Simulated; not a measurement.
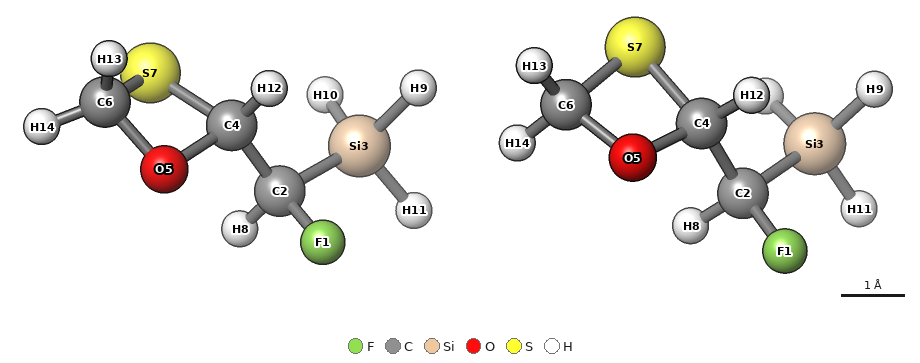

Two geometries of C$_{3}$H$_{7}$FOSSi, drawn at one scale. One is the start of a relaxation, the other its converged end. A ball-and-stick model, seen at a tilt.

Theory: RKS PBE-D4/STO-3G. (no spin polarisation; force threshold 0.02 eV/Å; at most 40 steps)

Q: Which of the two is the end point?

A: The right one is the relaxed one. The run prepares the start of a later molecular dynamics calculation, from a guessed geometry. H14 moves most after the best rigid fit: 0.78 Å. By element the largest moves are H 0.78 Å, S 0.64 Å, O 0.43 Å, C 0.33 Å, F 0.19 Å, Si 0.14 Å. Among the contacts that change: C2–Si3 1.830 → 1.933 Å, Si3–H9 1.552 → 1.455 Å, C2–C4 1.520 → 1.597 Å, C4–S7 1.789 → 1.854 Å. Bond angles that change, for instance: F1–C2–Si3 104.5° → 112.8°, O5–C4–S7 87.2° → 95.2°, O5–C6–S7 88.1° → 95.9°. Among other motions, torsion angles change about C4–O5 by about 30°, O5–C6 by about 30°, C6–S7 by about 25°. The energy falls by 27.0 kcal/mol in 11 geometry steps. The largest force component goes from 4.4 to 0.012 eV/Å.

Limits of the set-up: STO-3G is a minimal basis, so the numbers are rough.

Cost: the PBE-D4/STO-3G relaxation behind this (14 atoms in its input) needed 45 s of wall time on one thread of Arm Neoverse V1, with a peak memory of 0.16 GiB. Command: `dft run input.yaml --threads 1 --pin off --max-ram 2048MiB --backend cpu --events-out ev --progress --plain --runs-dir out`. The host was shared with other jobs. The program was a development build.
